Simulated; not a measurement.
# The perfect W wire along [110], 5 atoms a period

What gap, if any, does the W wire along [110], 5 atoms a period have, and how does it change with the functional and under strain?

Program: an electronic-structure code. Level of theory: DFT PBE, plane waves, PAW; relaxation of a wire's period, in the first sound run; inputs show where later runs differ. Results are calculated unless marked as measured.

## Step 1: Set-up

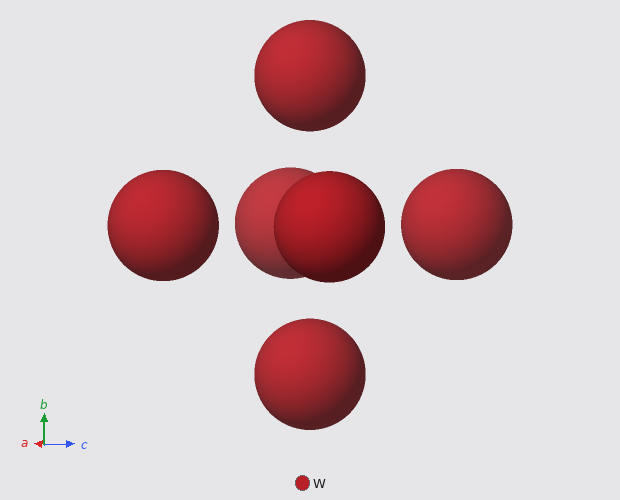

Start, viewed from the side, with the c axis across the page; tungsten red. Some periodic images of atoms are drawn too.

The cell holds 5 atoms: 5 W. Its edges and angles: a = 9.970 Å, b = 11.283 Å, c = 4.483 Å, α = 90.0°, β = 90.0°, γ = 90.0°. Vacuum lies along a and b. The structure's axis is c.

## Step 2: Relaxing the period

Band widths follow the bond lengths, so the wire is relaxed first. The atoms and the third cell vector are free; the box across stays fixed as vacuum. A Fermi-Dirac smearing is set since the result may be a metal. The pressure printed is a third of the stress's trace over the whole box, vacuum included; only the stress along the axis is relaxed.

The input, input.yaml:

```yaml
crystal:
  lattice:
    - [9.97, 0.0, 0.0]
    - [0.0, 11.283, 0.0]
    - [0.0, 0.0, 4.4830569927]
  atoms:
    - { symbol: W, position: [0.5, 0.500002526, 0.0] }
    - { symbol: W, position: [0.341023069, 0.500002526, 0.5] }
    - { symbol: W, position: [0.5, 0.301338297, 0.5] }
    - { symbol: W, position: [0.5, 0.698666755, 0.5] }
    - { symbol: W, position: [0.658976931, 0.500002526, 0.5] }
kpoints:
  mp_grid: { grid: [1, 1, 18] }
scf:
  occupations: { method: fermi_dirac, width: 0.05 }
hamiltonian:
  xc: pbe
relax:
  cell: { fix: [a, b, alpha, beta, gamma] }
  max_steps: 60
```

Started as:

```
$ dft run input.yaml --threads 8 --pin off --max-ram 16384MiB --backend cpu --events-out ev --progress --plain --runs-dir out
```

Numbers of over 12 decimals in the logs are rounded to 6 here.

The log of the run:

```text
Engine: dft, aarch64-unknown-linux-gnu
Pseudopotentials: kind: paw
Pseudopotential: W, paw, valence charge 14, recommended cutoff 420 eV (normal), W.paw
Functional definition: PBE
  parameter kappa = 0.804
  parameter beta = 0.066725
  exchange = pbe_x(kappa = kappa, mu = beta*pi^2/3)
  correlation = pbe_c(beta = beta)
Crystal: 5 atoms, lattice volume = 504.306 Å³
Basis set: ecut = 420 eV, 9851 PW (Γ), exchange–correlation on 144×160×60 points (8 copies of the dense FFT grid, shifted against one another)
Bands: 42, of which v1, the nominal top of the filled ones, is band 35 counted from 1 (34 counted from 0)
Symmetry: 8 space group operations
Space group: Pmmm (ITA 47), of the structure as read, at distance tolerance 8.0e-5 Å
k-points: 10 of 18
Non-local potential: W, projectors of the file, l = 0: 3, l = 1: 2, l = 2: 2, l = 3: 1
PAW form: soft (Blöchl's): semilocal exchange-correlation on the pseudo side does not see the compensation charge
PAW one-centre angular grid: W, 590 points (default); XC on 64 Gauss nodes
Initial density: superposition of atomic densities (neutral atoms: chi_scale 0, normalization atom), corrected by the library's trained network
Initial wavefunctions: pseudopotential atomic-orbital guess
Functional: x = pbe(κ = 0.804, μ = 0.219515), c = pbe(β = 0.066725)
SCF iter   1: F=—  HF=-51904.642882 eV  |F-HF|=—  |Δ(HF+E_count)|=         —  Δρ=9.09e-3  dr2=4.52e-1  ethr=1.77e-3  ⟨swp⟩=7.8  Hψ=1645  notcnv=0
preconditioner: auto → LDOS  [metal: Δε(μ)=0.058 eV  Ē_g=2.635 eV  σ=0.050 eV  W_gap=0.27  n_scr=66 (ndim 8)  ℏωp=9.1 eV  f_vac=0.591  D(μ)=7.58/eV (n_scr^D=38)  β→1.0]
SCF iter   2: F=—  HF=-51904.698676 eV  |F-HF|=—  |Δ(HF+E_count)|=   5.58e-2  Δρ=1.10e-2  dr2=1.22e0  ethr=6.45e-4  ⟨swp⟩=4.3  Hψ=1104  notcnv=0  recentre
SCF iter   3: F=—  HF=-51904.581549 eV  |F-HF|=—  |Δ(HF+E_count)|=   1.17e-1  Δρ=3.34e-3  dr2=1.09e-1  ethr=6.45e-4  ⟨swp⟩=3.2  Hψ=707  notcnv=0
SCF iter   4: F=—  HF=-51904.574725 eV  |F-HF|=—  |Δ(HF+E_count)|=   6.82e-3  Δρ=1.02e-3  dr2=9.64e-3  ethr=1.56e-4  ⟨swp⟩=2.0  Hψ=558  notcnv=0
SCF iter   5: F=—  HF=-51904.574437 eV  |F-HF|=—  |Δ(HF+E_count)|=   2.88e-4  Δρ=6.30e-4  dr2=7.36e-3  ethr=1.38e-5  ⟨swp⟩=2.0  Hψ=557  notcnv=0
SCF iter   6: F=—  HF=-51904.574404 eV  |F-HF|=—  |Δ(HF+E_count)|=   3.34e-5  Δρ=1.38e-4  dr2=3.40e-4  ethr=1.05e-5  ⟨swp⟩=2.0  Hψ=462  notcnv=0
SCF iter   7: F=—  HF=-51904.574468 eV  |F-HF|=—  |Δ(HF+E_count)|=   6.36e-5  Δρ=5.17e-5  dr2=2.70e-5  ethr=4.86e-7  ⟨swp⟩=2.3  Hψ=582  notcnv=0
SCF iter   8: F=—  HF=-51904.574349 eV  |F-HF|=—  |Δ(HF+E_count)|=   1.19e-4  Δρ=2.19e-5  dr2=9.43e-6  ethr=3.86e-8  ⟨swp⟩=2.9  Hψ=696  notcnv=0
SCF iter   9: F=—  HF=-51904.574356 eV  |F-HF|=—  |Δ(HF+E_count)|=   7.18e-6  Δρ=9.77e-6  dr2=1.14e-6  ethr=1.35e-8  ⟨swp⟩=2.7  Hψ=594  notcnv=0
SCF iter  10: F=—  HF=-51904.574357 eV  |F-HF|=—  |Δ(HF+E_count)|=   7.78e-7  Δρ=3.94e-6  dr2=3.49e-7  ethr=1.63e-9  ⟨swp⟩=2.8  Hψ=578  notcnv=0
SCF iter  11: F=—  HF=-51904.574357 eV  |F-HF|=—  |Δ(HF+E_count)|=   6.66e-8  Δρ=2.28e-6  dr2=1.08e-7  ethr=4.99e-10  ⟨swp⟩=2.0  Hψ=463  notcnv=0
SCF iter  12: F=-51904.574357 eV  HF=-51904.574357 eV  |F-HF|=3.26e-9  |Δ(HF+E_count)|=   1.36e-9  Δρ=7.20e-7  dr2=7.25e-9  ethr=1.43e-10  ⟨swp⟩=5.1  Hψ=1298  notcnv=0
SCF 1 converged in 12 iterations: F = -51904.574357 eV  dr2 = 7.25e-9
  greatest PAW one-centre occupation: 1.000 electrons in one spin orbital (limit 2), on the W atom at site 0 (counted from 0), in its partial waves of l = 0
relax step   1: F+E_penalty+E_count = -51904.57435678 eV  Δ(F+E_penalty+E_count) = +0.000e0 eV  max|allowed force component| = 6.740e0 eV/Å  Δτ_max = 0.0000 Å  P = -6.969 GPa  Ω = 504.306 Å³  fix = [a, b, alpha, beta, gamma]  reactions: a -4.769, b -9.698 GPa  (12 SCF iters, dr2 threshold 1.00e-7 eV, accepted)
Crystal: 5 atoms, lattice volume = 499.215 Å³
Basis set: ecut = 420 eV, 9791 PW (Γ), exchange–correlation on 144×160×60 points (8 copies of the dense FFT grid, shifted against one another)
Initial density: handed on by an earlier stage of this run
Initial wavefunctions: those handed on with the density
SCF iter   1: F=—  HF=-51908.260746 eV  |F-HF|=—  |Δ(HF+E_count)|=         —  Δρ=1.48e-2  dr2=3.14e0  ethr=3.10e-3  ⟨swp⟩=12.9  Hψ=1823  notcnv=0
preconditioner: auto → LDOS  [metal: Δε(μ)=0.094 eV  Ē_g=3.313 eV  σ=0.050 eV  W_gap=0.42  n_scr=66 (ndim 8)  ℏωp=9.1 eV  f_vac=0.627  D(μ)=3.90/eV (n_scr^D=10)  β→1.0]
SCF iter   2: F=—  HF=-51909.048296 eV  |F-HF|=—  |Δ(HF+E_count)|=   7.88e-1  Δρ=2.30e-2  dr2=1.54e1  ethr=3.10e-3  ⟨swp⟩=4.5  Hψ=1049  notcnv=0  recentre
SCF iter   3: F=—  HF=-51907.924435 eV  |F-HF|=—  |Δ(HF+E_count)|=    1.12e0  Δρ=6.37e-3  dr2=6.42e-1  ethr=3.10e-3  ⟨swp⟩=3.1  Hψ=948  notcnv=0
SCF iter   4: F=—  HF=-51907.869622 eV  |F-HF|=—  |Δ(HF+E_count)|=   5.48e-2  Δρ=1.31e-3  dr2=2.81e-2  ethr=9.17e-4  ⟨swp⟩=2.3  Hψ=548  notcnv=0
SCF iter   5: F=—  HF=-51907.868077 eV  |F-HF|=—  |Δ(HF+E_count)|=   1.54e-3  Δρ=3.75e-4  dr2=1.34e-3  ethr=4.02e-5  ⟨swp⟩=2.2  Hψ=610  notcnv=0
SCF iter   6: F=—  HF=-51907.868352 eV  |F-HF|=—  |Δ(HF+E_count)|=   2.75e-4  Δρ=2.08e-4  dr2=5.83e-4  ethr=1.91e-6  ⟨swp⟩=2.3  Hψ=572  notcnv=0
SCF iter   7: F=—  HF=-51907.868383 eV  |F-HF|=—  |Δ(HF+E_count)|=   3.10e-5  Δρ=6.09e-5  dr2=3.65e-5  ethr=8.32e-7  ⟨swp⟩=2.0  Hψ=535  notcnv=0
SCF iter   8: F=—  HF=-51907.868270 eV  |F-HF|=—  |Δ(HF+E_count)|=   1.12e-4  Δρ=2.43e-5  dr2=7.51e-6  ethr=5.21e-8  ⟨swp⟩=2.2  Hψ=592  notcnv=0
SCF iter   9: F=—  HF=-51907.868277 eV  |F-HF|=—  |Δ(HF+E_count)|=   6.29e-6  Δρ=1.06e-5  dr2=1.25e-6  ethr=1.07e-8  ⟨swp⟩=2.6  Hψ=601  notcnv=0
SCF iter  10: F=-51907.868277 eV  HF=-51907.868277 eV  |F-HF|=3.85e-8  |Δ(HF+E_count)|=   4.49e-7  Δρ=2.69e-6  dr2=6.41e-8  ethr=7.14e-10  ⟨swp⟩=5.8  Hψ=1570  notcnv=0
SCF 2 converged in 10 iterations: F = -51907.868277 eV  dr2 = 6.41e-8
relax step   2: F+E_penalty+E_count = -51907.86827707 eV  Δ(F+E_penalty+E_count) = -3.294e0 eV  max|allowed force component| = 4.330e0 eV/Å  Δτ_max = 0.1950 Å  P = -3.625 GPa  Ω = 499.215 Å³  energy of the carried Pulay correction = +2.554e-4 eV  fix = [a, b, alpha, beta, gamma]  reactions: a -1.386, b -5.670 GPa  (10 SCF iters, dr2 threshold 5.00e-7 eV, accepted)
Crystal: 5 atoms, lattice volume = 494.632 Å³
Basis set: ecut = 420 eV, 9659 PW (Γ), exchange–correlation on 144×160×60 points (8 copies of the dense FFT grid, shifted against one another)
SCF iter   1: F=—  HF=-51909.036515 eV  |F-HF|=—  |Δ(HF+E_count)|=         —  Δρ=1.45e-2  dr2=2.18e0  ethr=3.10e-3  ⟨swp⟩=11.1  Hψ=1778  notcnv=0
[...]
SCF iter   5: F=—  HF=-51908.760006 eV  |F-HF|=—  |Δ(HF+E_count)|=   3.28e-3  Δρ=4.17e-4  dr2=1.74e-3  ethr=2.44e-5  ⟨swp⟩=2.0  Hψ=639  notcnv=0
SCF iter   6: F=—  HF=-51908.760055 eV  |F-HF|=—  |Δ(HF+E_count)|=   4.84e-5  Δρ=1.62e-4  dr2=2.96e-4  ethr=2.48e-6  ⟨swp⟩=2.0  Hψ=560  notcnv=0
SCF iter   7: F=—  HF=-51908.759892 eV  |F-HF|=—  |Δ(HF+E_count)|=   1.63e-4  Δρ=4.94e-5  dr2=2.19e-5  ethr=4.22e-7  ⟨swp⟩=2.0  Hψ=560  notcnv=0
SCF iter   8: F=—  HF=-51908.759897 eV  |F-HF|=—  |Δ(HF+E_count)|=   4.79e-6  Δρ=1.28e-5  dr2=1.09e-6  ethr=3.13e-8  ⟨swp⟩=2.0  Hψ=592  notcnv=0
SCF iter   9: F=-51908.759898 eV  HF=-51908.759898 eV  |F-HF|=2.22e-7  |Δ(HF+E_count)|=   8.70e-7  Δρ=4.99e-6  dr2=3.14e-7  ethr=7.14e-10  ⟨swp⟩=5.8  Hψ=1626  notcnv=0
SCF 3 converged in 9 iterations: F = -51908.759898 eV  dr2 = 3.14e-7
relax step   3: F+E_penalty+E_count = -51908.75989752 eV  Δ(F+E_penalty+E_count) = -8.916e-1 eV  max|allowed force component| = 8.701e-1 eV/Å  Δτ_max = 0.1949 Å  P = -0.076 GPa  Ω = 494.632 Å³  energy of the carried Pulay correction = +4.890e-4 eV  fix = [a, b, alpha, beta, gamma]  reactions: a +0.631, b +1.090 GPa  (9 SCF iters, dr2 threshold 5.00e-7 eV, accepted)
[...]
relax step   4: F+E_penalty+E_count = -51908.99686009 eV  Δ(F+E_penalty+E_count) = -2.370e-1 eV  max|allowed force component| = 2.140e-1 eV/Å  Δτ_max = 0.0554 Å  P = -0.336 GPa  Ω = 469.616 Å³  energy of the carried Pulay correction = +1.831e-3 eV  fix = [a, b, alpha, beta, gamma]  reactions: a -0.160, b -0.254 GPa  (9 SCF iters, dr2 threshold 5.00e-7 eV, accepted)
[...]
relax step   5: F+E_penalty+E_count = -51909.00674450 eV  Δ(F+E_penalty+E_count) = -9.884e-3 eV  max|allowed force component| = 2.114e-1 eV/Å  Δτ_max = 0.0027 Å  P = +0.195 GPa  Ω = 462.580 Å³  energy of the carried Pulay correction = +2.230e-3 eV  fix = [a, b, alpha, beta, gamma]  reactions: a +0.263, b +0.134 GPa  (8 SCF iters, dr2 threshold 5.00e-7 eV, accepted)
[...]
relax step   6: F+E_penalty+E_count = -51909.00435995 eV  Δ(F+E_penalty+E_count) = +2.385e-3 eV  max|allowed force component| = 1.823e-1 eV/Å  Δτ_max = 0.0286 Å  P = +0.048 GPa  Ω = 462.026 Å³  energy of the carried Pulay correction = +2.262e-3 eV  fix = [a, b, alpha, beta, gamma]  (8 SCF iters, dr2 threshold 5.00e-7 eV, rejected (line search))
[...]
relax step   7: F+E_penalty+E_count = -51909.00868362 eV  Δ(F+E_penalty+E_count) = -1.939e-3 eV  max|allowed force component| = 1.742e-2 eV/Å  Δτ_max = 0.0120 Å  P = +0.014 GPa  Ω = 462.627 Å³  energy of the carried Pulay correction = +2.227e-3 eV  fix = [a, b, alpha, beta, gamma]  reactions: a +0.031, b +0.034 GPa  (13 SCF iters, accepted)
[...]
relax step   8: F+E_penalty+E_count = -51909.00867159 eV  Δ(F+E_penalty+E_count) = +1.203e-5 eV  max|allowed force component| = 2.267e-2 eV/Å  Δτ_max = 0.0031 Å  P = +0.022 GPa  Ω = 462.528 Å³  energy of the carried Pulay correction = +2.233e-3 eV  fix = [a, b, alpha, beta, gamma]  (8 SCF iters, dr2 threshold 1.90e-8 eV, rejected (line search))
[...]
relax step   9: F+E_penalty+E_count = -51909.00873255 eV  Δ(F+E_penalty+E_count) = -4.893e-5 eV  max|allowed force component| = 7.805e-4 eV/Å  Δτ_max = 0.0016 Å  P = +0.022 GPa  Ω = 462.568 Å³  energy of the carried Pulay correction = +2.231e-3 eV  fix = [a, b, alpha, beta, gamma]  reactions: a +0.048, b +0.017 GPa  (10 SCF iters, accepted)
Initial wavefunctions: pseudopotential atomic-orbital guess (no wavefunctions were taken with the density)
iter 1 solved again at ethr=2.55e-7 eV; its pass at ethr=3.10e-3 eV (dr2=1.79e-4 eV) is discarded
SCF iter   1: F=—  HF=-51909.006611 eV  |F-HF|=—  |Δ(HF+E_count)|=         —  Δρ=9.51e-5  dr2=5.50e-6  ethr=2.55e-7  ⟨swp⟩=5.0  Hψ=3152  notcnv=0
preconditioner: auto → LDOS  [metal: Δε(μ)=0.022 eV  Ē_g=3.415 eV  σ=0.050 eV  W_gap=0.11  n_scr=62 (ndim 8)  ℏωp=9.5 eV  f_vac=0.630  D(μ)=8.39/eV (n_scr^D=48)  β→1.0]
SCF iter   2: F=—  HF=-51909.006674 eV  |F-HF|=—  |Δ(HF+E_count)|=   6.23e-5  Δρ=9.64e-6  dr2=2.08e-7  ethr=7.86e-9  ⟨swp⟩=2.0  Hψ=783  notcnv=0
SCF iter   3: F=—  HF=-51909.006674 eV  |F-HF|=—  |Δ(HF+E_count)|=   6.62e-8  Δρ=2.68e-6  dr2=3.08e-8  ethr=2.97e-10  ⟨swp⟩=2.0  Hψ=789  notcnv=0
SCF iter   4: F=—  HF=-51909.006674 eV  |F-HF|=—  |Δ(HF+E_count)|=   1.15e-8  Δρ=4.09e-7  dr2=2.18e-9  ethr=4.40e-11  ⟨swp⟩=2.0  Hψ=743  notcnv=0
SCF iter   5: F=—  HF=-51909.006674 eV  |F-HF|=—  |Δ(HF+E_count)|=  2.84e-10  Δρ=2.22e-7  dr2=6.91e-10  ethr=3.12e-12  ⟨swp⟩=3.1  Hψ=815  notcnv=0
SCF iter   6: F=—  HF=-51909.006674 eV  |F-HF|=—  |Δ(HF+E_count)|=  3.64e-11  Δρ=1.25e-7  dr2=1.65e-10  ethr=1.00e-12  ⟨swp⟩=2.0  Hψ=563  notcnv=0
SCF iter   7: F=-51909.006674 eV  HF=-51909.006674 eV  |F-HF|=5.82e-11  |Δ(HF+E_count)|=  1.46e-11  Δρ=5.03e-8  dr2=3.30e-11  ethr=1.00e-12  ⟨swp⟩=5.4  Hψ=1505  notcnv=0
SCF 10 converged in 7 iterations: F = -51909.006674 eV  dr2 = 3.30e-11
relax step  10: F+E_penalty+E_count = -51909.00667355 eV  Δ(F+E_penalty+E_count) = +2.059e-3 eV  max|allowed force component| = 1.481e-3 eV/Å  Δτ_max = 0.0000 Å  P = +0.022 GPa  Ω = 462.568 Å³  fix = [a, b, alpha, beta, gamma]  reactions: a +0.050, b +0.019 GPa  stress off target by 2.93e-3 GPa on what of the cell is left free  SCF on the basis re-selected at this cell (its energy is not comparable with the rows above)  (7 SCF iters)
basis re-selected at this cell: Δ(F+E_penalty+E_count) = +2.059e-3 eV, ΔP = +0.000 GPa vs the last step (what re-selecting the basis moved, of the pressure what is left beyond the Pulay correction that the steps carried, after the strain that the cell walked since its last selection, with what the two solves' SCF thresholds leave and, on support functions, any second-order correction that the steps lacked; it is no m [...]
SCF converged after 7 iterations
Free energy (F): -51909.006674 eV
Harris-Foulkes:  -51909.006674 eV  (|F-HF|=5.82e-11)
Internal energy: -51908.935952 eV  (E = F + TS)
E sigma→0 (E₀):  -51908.971313 eV
Entropy (-TS):   -0.070722 eV (-14.144 meV/atom)
Fermi energy:    1.396662 eV
--- Per-component energies (eV) ---
  E_band       = -1877.148029
  E_kinetic    = 2234.497165
  E_local      = -22695.918555  (includes V_loc(G=0)·N_el)
  E_nonlocal   = 23.994646
  E_hartree    = 10180.638042
  E_xc         = -1318.956516
  E_vxc        = -1173.065153  (∫ρ·V_xc dr)
  E_paw        = -42816.251427  (= ΣΔE_a)
  E_vpaw       = -627.931987  (= ΣTr[D̂ρ^β])
  E_aug_tail   = -0.000303  (compensation charges beyond the density's cutoff)
  E_ewald      = 2483.060996
  E_smearing   = -0.070722  (= −TS)
  E_closure    = -0.000000  (closes the sum)
  Σ components = -51909.006674   (vs F -51909.006674, Δ=0.00e0)
--- Forces (eV/Å), atoms counted from 1 ---
  atom   1  W     -0.00000000     0.00000000     0.00000000
  atom   2  W     -0.00148099    -0.00000000    -0.00000000
  atom   3  W      0.00000000     0.00008911     0.00000000
  atom   4  W     -0.00000000    -0.00008911    -0.00000000
  atom   5  W      0.00148099     0.00000000     0.00000000
  max |Σ_I F_I| component: 2.17e-19 eV/Å
--- Stress (GPa, compression-positive) ---
        0.050116      -0.000000       0.000000
       -0.000000       0.019209       0.000000
        0.000000       0.000000      -0.002930
  P = ⅓ Tr σ = 0.0221 GPa (0.221 kbar)
--- Relaxed structure (9 steps of the walk, 7 accepted, 1 SCFs on fresh bases) ---
  F+E_penalty+E_count = -51909.00667355 eV   max|allowed force component| = 1.481e-3 eV/Å   (the final SCF, on the basis selected at the relaxed cell)
  cell:  # Å, volume = 462.5675 Å³
    - [9.97, 0, 0]
    - [0, 11.283, 0]
    - [0, 0, 4.112021]
  atoms:
    - { symbol: W, position: [0.5, 0.500002526, 0] }
    - { symbol: W, position: [0.347619, 0.500002526, 0.5] }
    - { symbol: W, position: [0.5, 0.333363, 0.5] }
    - { symbol: W, position: [0.5, 0.666642, 0.5] }
    - { symbol: W, position: [0.652381, 0.500002526, 0.5] }
```

Wall time 17 s (8 threads of Arm Neoverse V2, shared host); peak memory 1.2 GiB.

The steps of the relaxation:

```tsv
step	energy less that of the first step (eV)	largest force component (eV/Å)	pressure (GPa)	volume (Å³)
1	0.0000	6.7397	-6.97	504.31
2	-3.2939	4.3300	-3.62	499.21
3	-4.1855	0.8701	-0.08	494.63
4	-4.4225	0.2140	-0.34	469.62
5	-4.4324	0.2114	0.20	462.58
6	-4.4300	0.1823	0.05	462.03
7	-4.4343	0.0174	0.01	462.63
8	-4.4343	0.0227	0.02	462.53
9	-4.4344	0.0008	0.02	462.57
10*	-4.4323	0.0015	0.02	462.57
```

Relaxation steps marked * repeat the geometry before them on a plane-wave basis chosen anew for their cell, so energy and pressure can jump there. Relaxation steps 6, 8 were tried and not accepted.

Forces are held to the 8 operations that the run works with; a distortion that breaks them can't arise in this run.

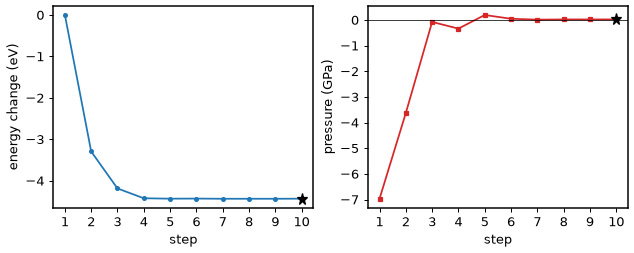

Energy and pressure along the relaxation. Stars mark steps on a basis chosen anew.

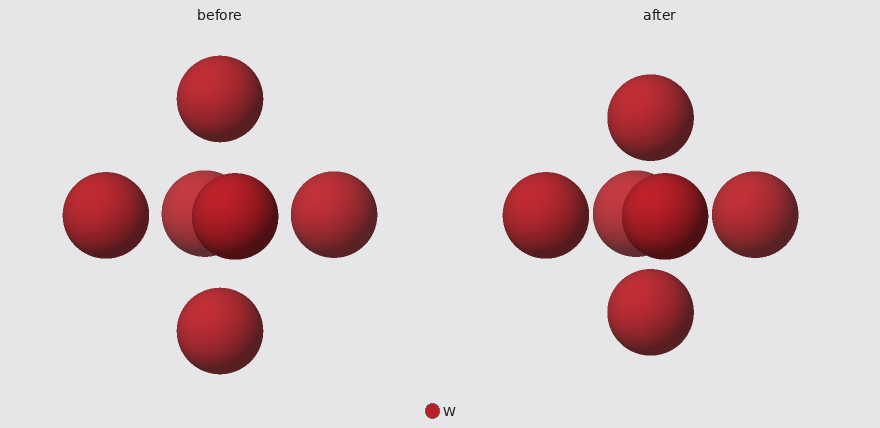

Before and after, at one scale.

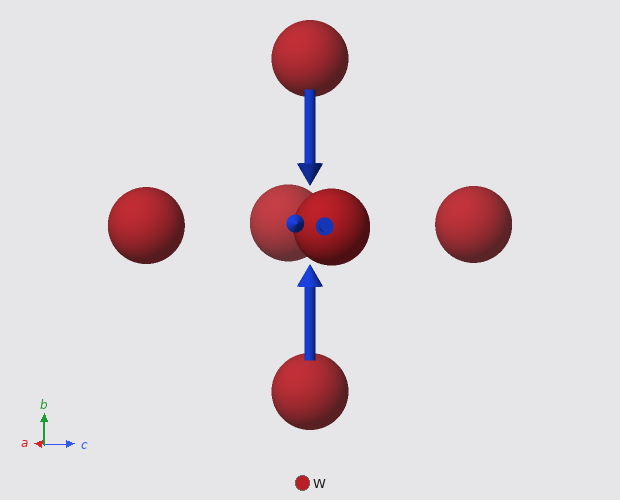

Displacements in the relaxation, exaggerated, measured against the changing cell; the longest in the cell stands for 0.36 Å. Some periodic images of atoms are drawn too.

```tsv
cell as run	before	after	change
c (Å)	4.483	4.112	-8.3 %
```

The atoms that moved most (Å, along periodic axes as changes of fractional coordinates times the final cell, across vacuum about the mean position):

```tsv
atom	dx	dy	dz	length
W3	0.000	0.361	0.000	0.361
W4	0.000	-0.361	0.000	0.361
W2	0.066	0.000	0.000	0.066
W5	-0.066	0.000	0.000	0.066
```

Final coordinates:

```cif
data_structure
_symmetry_space_group_name_H-M 'P 1'
_symmetry_Int_Tables_number 1
_cell_length_a 9.9700
_cell_length_b 11.2830
_cell_length_c 4.1120
_cell_angle_alpha 90.000
_cell_angle_beta 90.000
_cell_angle_gamma 90.000
_cell_volume 462.57
loop_
_atom_site_label
_atom_site_type_symbol
_atom_site_fract_x
_atom_site_fract_y
_atom_site_fract_z
_atom_site_occupancy
W1 W 0.50000 0.50000 0.00000 1
W2 W 0.34762 0.50000 0.50000 1
W3 W 0.50000 0.33336 0.50000 1
W4 W 0.50000 0.66664 0.50000 1
W5 W 0.65238 0.50000 0.50000 1
```

Numbers from this step:

| Property | Result |
| --- | --- |
| energy at zero smearing | -51908.9713 eV |
| cell length along the wire | 4.112 Å |

The cell's length comes to 4.112 Å with spin left out.

(Continued in part 2 of 3.)

[Logs are printed without paths, hosts, clocks, repeated set-up lines and the standing remarks that a program may print on its own settings, such as how far it seeks lower states.]

[Hosts, paths, dates, database ids (printed as entryN), source tags and the programs' standing remarks are cut or masked in the printed files.]
